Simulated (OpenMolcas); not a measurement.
# C2HCl2F (SMILES FC=C(Cl)Cl), step by step

Wanted: the energy (singlet C2HCl2F, HF/ANO-S-MB), then a single-point energy (singlet C2HCl2F, CASSCF(8,8)/ANO-S-VDZ), then a single-point energy (singlet C2HCl2F, CASPT2(8,8)/ANO-S-VDZ), then the energy (doublet C2HCl2F+, CASPT2(7,8)/ANO-S-VDZ) of C2HCl2F. 

Program for the calculation: OpenMolcas 26.06.

## Step 1: The molecule

The species is C2HCl2F (6 atoms), meant as a singlet with charge 0. As SMILES, `FC=C(Cl)Cl`. Geometry: relaxed at GFN2-xTB.

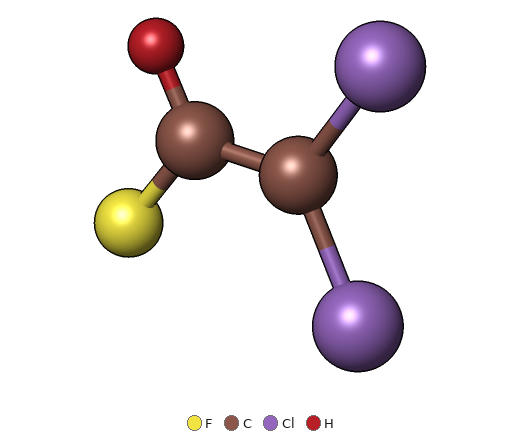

The structure, seen from a chosen angle (fluorine yellow, carbon brown, chlorine purple, hydrogen red).

## Step 2: A single-point energy at HF/ANO-S-MB (run 1)

step1.inp

```
&GATEWAY
  Coord
  6
  bohr
  F      0.71316374    -2.74996725     1.94700372
  C      0.63853846    -0.33489726     1.21507500
  C     -0.47267720     0.36539744    -0.92607918
  Cl    -1.91227056    -1.70247316    -2.96229688
  Cl    -0.52199905     3.48571322    -1.79244302
  H      1.55526350     0.93622701     2.51874036
  Basis = ANO-S-MB
  Group = NoSym

&SEWARD

&SCF
  PrOrbitals = 0
```

The run is started by

```bash
$ export MOLCAS_MEM=1860
$ pymolcas step1.inp > step1.log
```

The program printed:

```text
--- Start Module: gateway ---
[...]
--- Stop Module: gateway /rc=_RC_ALL_IS_WELL_ ---
--- Start Module: seward ---
[...]
      Basis functions           34
--- Stop Module: seward /rc=_RC_ALL_IS_WELL_ ---
--- Start Module: scf ---
[...]
       Convergence after  10 Iterations
[...]
::    Total SCF energy                              -1094.3719460229
[...]
      Total spin, S                                     0.0000000000
[...]
      Total electronic charge=   56.000000
      Total            charge=   -0.000000
[...]
      Dipole Moment (debye):
      Origin of the operator (angstrom)=   -0.3159    0.0530   -0.5725
                   X=  2.8657E-01               Y=  1.1204E+00               Z=  2.2664E-01           Total=  1.1784E+00
      Quadrupole Moment (debye*angstrom):
[...]
--- Stop Module: scf /rc=_RC_ALL_IS_WELL_ ---
[...]
```

Run time: 1.9 s. Hardware: 1 thread of Arm Neoverse V2, shared host; peak memory 0.37 GiB.

## Step 3: The energy at CASSCF(8,8)/ANO-S-VDZ (RICD fitting) (run 2)

step2.inp

```
&GATEWAY
 Coord
 6
 bohr
 F      0.71316374    -2.74996725     1.94700372
 C      0.63853846    -0.33489726     1.21507500
 C     -0.47267720     0.36539744    -0.92607918
 Cl    -1.91227056    -1.70247316    -2.96229688
 Cl    -0.52199905     3.48571322    -1.79244302
 H      1.55526350     0.93622701     2.51874036
 Basis=ANO-S-MB
 Group=NoSym

&SEWARD

&RASSCF
 FileOrb=$CurrDir/step1.ScfOrb
 Spin=1
 Nactel=8 0 0
 Inactive=24
 Ras2=8
 OrbListing=Nothing
>>> COPY $Project.RunFile RUNFIL1
>>> COPY $Project.RasOrb INPORB

&GATEWAY
 Coord
 6
 bohr
 F      0.71316374    -2.74996725     1.94700372
 C      0.63853846    -0.33489726     1.21507500
 C     -0.47267720     0.36539744    -0.92607918
 Cl    -1.91227056    -1.70247316    -2.96229688
 Cl    -0.52199905     3.48571322    -1.79244302
 H      1.55526350     0.93622701     2.51874036
 Basis=ANO-S-VDZ
 Group=NoSym
 RICD

&SEWARD
>>> COPY $Project.RunFile RUNFIL2

&EXPBAS

&RASSCF
 FileOrb=$Project.ExpOrb
 Spin=1
 Nactel=8 0 0
 Inactive=24
 Ras2=8
 OrbListing=Nothing
 OrbAppear=Compact
```

The run is started by

```bash
$ export MOLCAS_MEM=1860
$ pymolcas step2.inp > step2.log
```

The program printed:

```text
--- Start Module: gateway ---
[...]
--- Stop Module: gateway /rc=_RC_ALL_IS_WELL_ ---
[...]
      Basis functions           34
[...]
      Number of active orbitals                  8
[...]
      Spin quantum number                      0.0
[...]
      Active orbitals                            8
[...]
      Number of CSFs                          1764
[...]
      Number of root(s) required                 1
[...]
      Convergence after 30 iterations
[...]
      printout of CI-coefficients larger than  0.05 for root  1
      energy=   -1094.467576
      conf/sym  11111111     Coeff  Weight
             1  22220000   0.95885 0.91939
            18  22202000  -0.18946 0.03589
            44  2u2du00d  -0.06603 0.00436
            49  u22dud00  -0.05305 0.00281
            60  22020200  -0.05171 0.00267
            63  22020020  -0.06839 0.00468
[...]
      Natural orbitals and occupation numbers for root  1
      sym 1:   1.970589   1.983685   1.970480   1.909472   0.090333   0.033501   0.025679   0.016260
      ************************************************************************************************************************
      *                                                    Final results                                                     *
[...]
::    RASSCF root number  1 Total energy:  -1094.46757563
[...]
      Basis functions           55
[...]
--- Start Module: expbas ---
[...]
--- Stop Module: expbas /rc=_RC_ALL_IS_WELL_ ---
--- Start Module: rasscf ---
[...]
      Convergence after 10 iterations
[...]
      Natural orbitals and occupation numbers for root  1
      sym 1:   1.967305   1.980629   1.968805   1.912826   0.086694   0.036268   0.028249   0.019225
      ************************************************************************************************************************
      *                                                    Final results                                                     *
[...]
::    RASSCF root number  1 Total energy:  -1094.73435065
[...]
      Total electronic charge=   56.000000
      Total            charge=   -0.000000
[...]
      Dipole Moment (debye):
      Origin of the operator (angstrom)=   -0.3159    0.0530   -0.5725
                   X=  7.3175E-01               Y=  1.5115E+00               Z=  9.1884E-01           Total=  1.9143E+00
      Quadrupole Moment (debye*angstrom):
[...]
--- Stop Module: rasscf /rc=_RC_ALL_IS_WELL_ ---
[...]
```

It took 5.7 s on 1 thread of Arm Neoverse V2, shared host; peak memory 0.37 GiB.

Run 3 isn't shown in full; the table further down has it.

## Step 4: The doublet cation: a single-point energy at CASPT2(7,8)/ANO-S-VDZ (RICD fitting, ipea shift 0.25 Eh, pt2 variant SS) (run 4)

step4.inp

```
* C2HCl2F CASPT2

&GATEWAY
  Coord
  6
  angstrom
  F        0.377390      -1.455220       1.030310
  C        0.337900      -0.177220       0.642990
  C       -0.250130       0.193360      -0.490060
  Cl      -1.011930      -0.900910      -1.567580
  Cl      -0.276230       1.844560      -0.948520
  H        0.823010       0.495430       1.332860
  Basis=ANO-S-VDZ
  Group=NoSym
  RICD

&SEWARD

&RASSCF
  FileOrb=$CurrDir/step2.RasOrb
  Spin=2
  Nactel=7 0 0
  Inactive=24
  Ras2=8
  OrbListing=Nothing
  OrbAppear=Compact

&CASPT2
  Imaginary=0.2
```

The run is started by

```bash
$ export MOLCAS_MEM=1860
$ pymolcas step4.inp > step4.log
```

The program printed:

```text
--- Start Module: gateway ---
[...]
--- Stop Module: gateway /rc=_RC_ALL_IS_WELL_ ---
[...]
      Basis functions           55
[...]
--- Start Module: rasscf ---
[...]
      Number of active orbitals                  8
[...]
      Spin quantum number                      0.5
[...]
      Active orbitals                            8
[...]
      Number of CSFs                          2352
[...]
      Number of root(s) required                 1
[...]
      Convergence after 12 iterations
[...]
      printout of CI-coefficients larger than  0.05 for root  1
      energy=   -1094.327679
      conf/sym  11111111     Coeff  Weight
             1  222u0000   0.97588 0.95233
            97  2u20u00d   0.07227 0.00522
           120  220u0200   0.05008 0.00251
           125  220u0020   0.08375 0.00701
           154  u2du0du0   0.05192 0.00270
           156  u2du0ud0   0.09049 0.00819
[...]
      Natural orbitals and occupation numbers for root  1
      sym 1:   1.965822   1.982511   1.964871   0.991451   0.011753   0.034933   0.031822   0.016837
      ************************************************************************************************************************
      *                                                    Final results                                                     *
[...]
::    RASSCF root number  1 Total energy:  -1094.32767877
[...]
      Total electronic charge=   55.000000
      Total            charge=    1.000000
[...]
      Dipole Moment (debye):
      Origin of the operator (angstrom)=   -0.3159    0.0530   -0.5725
                   X=  1.4636E+00               Y=  1.6515E+00               Z=  2.1817E+00           Total=  3.1031E+00
      Center of Charge (angstrom)
[...]
--- Stop Module: rasscf /rc=_RC_ALL_IS_WELL_ ---
[...]
--- Start Module: caspt2 ---
[...]
      E2 (Variational):          -0.2899589287
      Total energy:           -1094.6176376944
[...]
      Reference weight:           0.89908
[...]
::    CASPT2 Root  1     Total energy:  -1094.61763769
[...]
--- Stop Module: caspt2 /rc=_RC_ALL_IS_WELL_ ---
[...]
```

Run time: 4.2 s. Hardware: 1 thread of Arm Neoverse V2, shared host; peak memory 0.08 GiB.

## Step 5: The series

```tsv
run	level	integral approximation	active rule	partner	energy (Eh)	dipole moment (D) of the reference	wall time
1	HF/ANO-S-MB	none	–	base	-1094.371946	1.18	1.9 s
2	CASSCF(8,8)/ANO-S-VDZ (RICD fitting)	RICD	frontier window	base	-1094.734351	1.91	5.7 s
3	CASPT2(8,8)/ANO-S-VDZ (RICD fitting, ipea shift 0.25 Eh, pt2 variant SS)	RICD	frontier window	base	-1095.000774	1.91	3.6 s
4	CASPT2(7,8)/ANO-S-VDZ (RICD fitting, ipea shift 0.25 Eh, pt2 variant SS)	RICD	frontier window	cation	-1094.617638	–	4.2 s
```

## Step 6: What came out

| quantity | value |
| --- | --- |
| doublet cation: total energy | -1094.61764 Eh |
| vertical ionisation energy (to the doublet cation) | 10.426 eV |

What this shows: The vertical ionisation energy comes to 10.43 eV (240 kcal/mol). In run 1 the basis is minimal, so the values are rough. All runs together took 15 s, the longest 5.7 s.
